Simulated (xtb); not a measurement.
# Geometry relaxation of Ge$_{2}$N$_{2}$H$_{8}$S (part 1 of 5)

System: Ge$_{2}$N$_{2}$H$_{8}$S.
Method: GFN1-xTB, ddCOSMO solvent aniline (xtb 6.7.1).

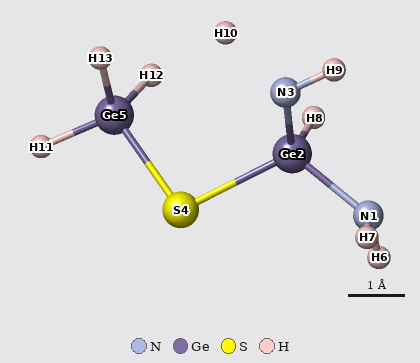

The input geometry (ball-and-stick view, seen at a tilt; atoms are numbered from 1 in the order of the input). Sticks mark near contacts. Bond lengths as drawn: Ge–H 1.50 to 1.52 Å, Ge–N 1.81 Å, Ge–S 2.19 to 2.25 Å and H–N 1.01 Å.

The input (struc.tmol):
```
$coord
     -2.586279174163      5.048010278904      1.722296389984  n
     -1.316798958162      1.942018625946      1.106321262401  ge
      2.044343516143      2.290767582246      1.659878736088  n
     -1.767366358056      0.600199693895     -2.899954813589  s
     -0.376433444025     -3.272245977950     -2.493418032399  ge
     -4.448453091892      5.301214682342      1.385811756233  h
     -1.632326529190      6.494066503990      0.917084088281  h
     -2.740254058797      0.159402178064      2.866525558445  h
      2.519439561135      3.158473126891      3.290428922721  h
      3.732095712568      0.011508432099      1.277284784896  h
     -1.014367189177     -4.603576930010     -4.904632978376  h
     -1.605208959302     -4.618827019836     -0.307363954170  h
      2.440297831035     -3.393547497889     -2.089829223962  h
$end
```

Run as:
```bash
xtb struc.tmol -o normal --gfn 1 --cosmo aniline -v --parallel 1 > xtb.out 2> xtb.err
```

The program's output:
```
* xtb version 6.7.1
$$$$$$$$$$$$$$$$$$$$$$$$$$$$$$$$$$$$$$$$$$$$$$$$$$$$$$$$$$$$$$$$$$$$$$$$
 CONSTRAINTS & SCANS: DEBUG SECTION
$$$$$$$$$$$$$$$$$$$$$$$$$$$$$$$$$$$$$$$$$$$$$$$$$$$$$$$$$$$$$$$$$$$$$$$$
   ID    Z sym.   atoms
    1    7 n      1, 3
    2   32 ge     2, 5
    3   16 s      4
    4    1 h      6-13
$$$$$$$$$$$$$$$$$$$$$$$$$$$$$$$$$$$$$$$$$$$$$$$$$$$$$$$$$$$$$$$$$$$$$$$$

           -------------------------------------------------
          |                Calculation Setup                |
           -------------------------------------------------

          program call               : xtb struc.tmol -o normal --gfn 1 --cosmo aniline -v --parallel 1
          coordinate file            : struc.tmol
          xtbhome directory          : .
          path for xtb               : [file]
          xcontrol input file        : struc.tmol
          omp threads                :                     1

molecular fragmentation (1/2 indicates fragments):
1111111112111
# atoms in fragment 1/2:    12     1
 fragment masses (1/2) :      212.39        1.01
CMA distance (Bohr)    :   5.043
constraining FC (au)   :  0.0500

           -------------------------------------------------
          |                 G F N 1 - x T B                 |
           -------------------------------------------------

      * Hamiltonian:
        H0-scaling (s, p, d)           1.850000    2.250000    2.000000
        zeta-weighting                 0.000000
      * Dispersion:
        s8                             2.400000
        a1                             0.630000
        a2                             5.000000
        s9                             0.000000
      * Repulsion:
        kExp                           1.500000
        rExp                           1.000000
      * Coulomb:
        alpha                          2.000000
        third order                    atomic
        anisotropic                    false
      * Halogen bond correction:
        rad-scale                      1.300000
        damping                        0.440000

      * Solvation model:               COSMO
        Solvent                        aniline
        Parameter file                 internal GFN1-xTB/ALPB+COSMO
        Dielectric constant                6.8882E+00
        Reference state                gsolv [1 M gas/solution]
        Free energy shift                  0.0000E+00 Eh       0.0000E+00 kcal/mol
        Temperature                        2.9815E+02 K
        Density                            1.0200E+00 kg/L
        Solvent mass                       9.3130E+01 g/mol
        vdW Radii scaling                  1.0000E+00
        Surface tension                    1.0000E-05 Eh       1.5569E+01 dyn/cm
        Grid points                               230 per atom

          ...................................................
          :                      SETUP                      :
          :.................................................:
          :  # basis functions                  54          :
          :  # atomic orbitals                  51          :
          :  # shells                           29          :
          :  # electrons                        32          :
          :  # halogen bonds                     0          :
          :  max. iterations                   250          :
          :  Hamiltonian                  GFN1-xTB          :
          :  restarted?                      false          :
          :  GBSA solvation                   true          :
          :  PC potential                    false          :
          :  electronic temp.          300.0000000     K    :
          :  accuracy                    1.0000000          :
          :  -> integral cutoff          0.2500000E+02      :
          :  -> integral neglect         0.1000000E-07      :
          :  -> SCF convergence          0.1000000E-05 Eh   :
          :  -> wf. convergence          0.2000000E-04 e    :
          :  Broyden damping             0.4000000          :
          :  net charge                          0          :
          :  unpaired electrons                  0          :
          ...................................................

 iter      E             dE          RMSdq      gap      omega  full diag
   1    -17.7429326 -0.177429E+02  0.510E+00    4.12       0.0  T
   2    -17.5429192  0.200013E+00  0.390E+00    3.24       1.0  T
   3    -17.5426909  0.228305E-03  0.333E+00    4.24       1.0  T
   4    -17.8005493 -0.257858E+00  0.162E+00    4.10       1.0  T
   5    -17.8745617 -0.740123E-01  0.572E-01    3.90       1.0  T
   6    -17.8861357 -0.115741E-01  0.197E-01    3.95       1.0  T
   7    -17.8868980 -0.762278E-03  0.573E-02    3.96       1.0  T
   8    -17.8868920  0.596911E-05  0.105E-02    3.96       2.6  T
   9    -17.8869042 -0.121948E-04  0.444E-03    3.96       6.2  T
  10    -17.8869106 -0.636904E-05  0.532E-04    3.96      52.1  T
  11    -17.8869114 -0.787563E-06  0.200E-04    3.96     139.0  T
  12    -17.8869115 -0.147669E-06  0.280E-05    3.96     992.3  T

   *** convergence criteria satisfied after 12 iterations ***

         #    Occupation            Energy/Eh            Energy/eV
      -------------------------------------------------------------
         1        2.0000           -0.8515650             -23.1723
       ...           ...                  ...                  ...
        10        2.0000           -0.4758110             -12.9475
        11        2.0000           -0.4686210             -12.7518
        12        2.0000           -0.4641456             -12.6300
        13        2.0000           -0.4463332             -12.1453
        14        2.0000           -0.4286014             -11.6628
        15        2.0000           -0.4141191             -11.2688
        16        2.0000           -0.4086456             -11.1198 (HOMO)
        17                         -0.2630783              -7.1587 (LUMO)
        18                         -0.2234926              -6.0815
        19                         -0.1825326              -4.9670
        20                         -0.1791647              -4.8753
        21                         -0.1565023              -4.2586
       ...                                ...                  ...
        51                          0.6265569              17.0495
      -------------------------------------------------------------
                  HL-Gap            0.1455673 Eh            3.9611 eV
             Fermi-level           -0.3358619 Eh           -9.1393 eV

 SCC (total)                   0 d,  0 h,  0 min,  0.159 sec
 SCC setup                      ...        0 min,  0.001 sec (  0.600%)
 Dispersion                     ...        0 min,  0.000 sec (  0.031%)
 classical contributions        ...        0 min,  0.000 sec (  0.010%)
 integral evaluation            ...        0 min,  0.004 sec (  2.787%)
 iterations                     ...        0 min,  0.135 sec ( 84.606%)
 molecular gradient             ...        0 min,  0.016 sec (  9.733%)
 printout                       ...        0 min,  0.004 sec (  2.221%)

         :::::::::::::::::::::::::::::::::::::::::::::::::::::
         ::                     SUMMARY                     ::
         :::::::::::::::::::::::::::::::::::::::::::::::::::::
         :: total energy             -17.780320821938 Eh    ::
         :: w/o Gsasa/hb/shift       -17.762921721736 Eh    ::
         :: gradient norm              0.132450097694 Eh/a0 ::
         :: HOMO-LUMO gap              3.961087798688 eV    ::
         ::.................................................::
         :: HOMO orbital eigv.       -11.119811888978 eV    ::
         :: LUMO orbital eigv.        -7.158724090290 eV    ::
         ::.................................................::
         :: SCC energy               -17.886911547782 Eh    ::
         :: -> electrostatic           0.062688703681 Eh    ::
         :: -> Gsolv                  -0.020582217139 Eh    ::
         ::    -> Gelec               -0.003183116938 Eh    ::
         ::    -> Gsasa               -0.017399100202 Eh    ::
         ::    -> Ghb                  0.000000000000 Eh    ::
         ::    -> Gshift               0.000000000000 Eh    ::
         :: repulsion energy           0.112435865896 Eh    ::
         :: dispersion energy         -0.005845140052 Eh    ::
         :: halogen bond corr.         0.000000000000 Eh    ::
         :: add. restraining           0.000000000000 Eh    ::
         :: total charge               0.000000000000 e     ::
         ::.................................................::
         :: atomisation energy         2.212957250467 Eh    ::
         :::::::::::::::::::::::::::::::::::::::::::::::::::::

      -----------------------------------------------------------
     |                   =====================                   |
     |                        A N C O P T                        |
     |                   =====================                   |
     |               Approximate Normal Coordinate               |
     |                Rational Function Optimizer                |
      -----------------------------------------------------------

          ...................................................
          :                      SETUP                      :
          :.................................................:
          :   optimization level            normal          :
          :   max. optcycles                   200          :
          :   ANC micro-cycles                  20          :
          :   degrees of freedom                33          :
          :.................................................:
          :   RF solver                   davidson          :
          :   write xtbopt.log                true          :
          :   linear?                        false          :
          :   energy convergence         0.5000000E-05 Eh   :
          :   grad. convergence          0.1000000E-02 Eh/α :
          :   maximum RF displ.          1.0000000          :
          :   Hlow (freq-cutoff)         0.1000000E-01      :
          :   Hmax (freq-cutoff)         5.0000000          :
          :   S6 in model hess.         20.0000000          :
          ...................................................

generating ANC from exact Hessian ...
Using Lindh-Hessian (1995)
 Shifting diagonal of input Hessian by    1.0851344321556584E-002
 Lowest  eigenvalues of input Hessian
    0.010000    0.010608    0.000000    0.000000    0.000000    0.000000
    0.000000    0.000000    0.010968    0.011705    0.012528    0.013327
    0.014108    0.016124    0.017288    0.018866    0.022609    0.023789
 Highest eigenvalues
    0.510786    0.610735    0.806548    1.205852    1.303783    1.325367

........................................................................
.............................. CYCLE    1 ..............................
........................................................................

 iter      E             dE          RMSdq      gap      omega  full diag
   1    -17.8869116 -0.178869E+02  0.165E-05    3.96       0.0  T
   2    -17.8869116  0.972851E-08  0.168E-05    3.96    1648.6  T
   3    -17.8869116 -0.149913E-07  0.723E-06    3.96    3838.4  T
     SCC iter.                  ...        0 min,  0.021 sec
     gradient                   ...        0 min,  0.017 sec
 * total energy  :   -17.7803209 Eh     change       -0.4242204E-07 Eh
   gradient norm :     0.1324502 Eh/α   predicted     0.0000000E+00 (-100.00%)
   displ. norm   :     0.5580039 α      lambda       -0.6445789E-01
   maximum displ.:     0.3053254 α      in ANC's #23, #21, #17, ...

........................................................................
.............................. CYCLE    2 ..............................
........................................................................

 iter      E             dE          RMSdq      gap      omega  full diag
   1    -17.9561627 -0.179562E+02  0.452E-01    4.87       0.0  T
   2    -17.9566658 -0.503168E-03  0.173E-01    4.73       1.0  T
   3    -17.9560840  0.581848E-03  0.203E-01    4.85       1.0  T
   4    -17.9571592 -0.107517E-02  0.599E-02    4.81       1.0  T
   5    -17.9571233  0.358447E-04  0.473E-02    4.78       1.0  T
   6    -17.9572276 -0.104271E-03  0.526E-03    4.79       5.3  T
   7    -17.9572268  0.796081E-06  0.221E-03    4.79      12.6  T
   8    -17.9572253  0.147614E-05  0.660E-04    4.79      42.0  T
   9    -17.9572255 -0.215953E-06  0.481E-05    4.79     576.7  T
  10    -17.9572255  0.359659E-07  0.508E-06    4.79    5457.9  T
     SCC iter.                  ...        0 min,  0.102 sec
     gradient                   ...        0 min,  0.016 sec
 * total energy  :   -17.8435495 Eh     change       -0.6322867E-01 Eh
   gradient norm :     0.1040475 Eh/α   predicted    -0.4226401E-01 ( -33.16%)
   displ. norm   :     0.8135796 α      lambda       -0.7999092E-01
   maximum displ.:     0.5406021 α      in ANC's #23, #21, #20, ...

........................................................................
.............................. CYCLE    3 ..............................
........................................................................

 iter      E             dE          RMSdq      gap      omega  full diag
   1    -18.0267191 -0.180267E+02  0.814E-01    4.83       0.0  T
   2    -18.0273164 -0.597290E-03  0.391E-01    4.74       1.0  T
   3    -18.0258245  0.149192E-02  0.220E-01    4.88       1.0  T
   4    -18.0272729 -0.144844E-02  0.116E-01    4.79       1.0  T
   5    -18.0275454 -0.272481E-03  0.591E-02    4.77       1.0  T
   6    -18.0276341 -0.887030E-04  0.710E-03    4.78       3.9  T
   7    -18.0276402 -0.608475E-05  0.250E-03    4.78      11.1  T
   8    -18.0276396  0.635028E-06  0.994E-04    4.78      27.9  T
   9    -18.0276407 -0.110796E-05  0.878E-05    4.78     316.0  T
  10    -18.0276406  0.110886E-06  0.183E-05    4.78    1512.7  T
  11    -18.0276405  0.992671E-08  0.532E-06    4.78    5208.6  T
     SCC iter.                  ...        0 min,  0.113 sec
     gradient                   ...        0 min,  0.016 sec
 * total energy  :   -17.4431774 Eh     change        0.4003721E+00 Eh
   gradient norm :     2.6847937 Eh/α   predicted    -0.6646890E-01 (-116.60%)
   displ. norm   :     0.5174239 α      lambda       -0.1382023E+01
   maximum displ.:     0.3752758 α      in ANC's #23, #21, #30, ...

........................................................................
.............................. CYCLE    4 ..............................
........................................................................
```

Run time: the xtb run behind this (13 atoms in its input) took 2.5 s of wall time on one thread of Arm Neoverse N1. The host was shared, so the time is rough.
